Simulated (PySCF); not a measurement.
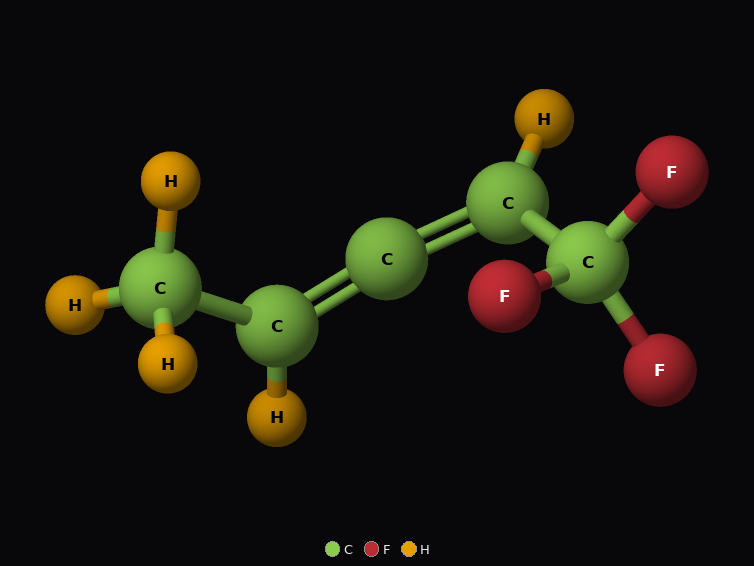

Geometry: a frame of a GFN2-xTB molecular-dynamics simulation, not a minimum. Properties computed with PBE0/pcSseg-1, gas phase (PySCF 2.14.0).

Give the dipole moment at this level.

Answer. 2.89 D.

Estimate the HOMO energy (Kohn–Sham orbital).

Answer. −7.96 eV.

What is the LUMO energy (Kohn–Sham orbital)?

Answer. −0.65 eV.

Run time: the PBE0/pcSseg-1 NMR shielding run behind this (13 atoms in its input) needed 7.7 s on one thread of AMD EPYC 9R45, with a peak memory of 0.77 GiB. The host was shared with other jobs.
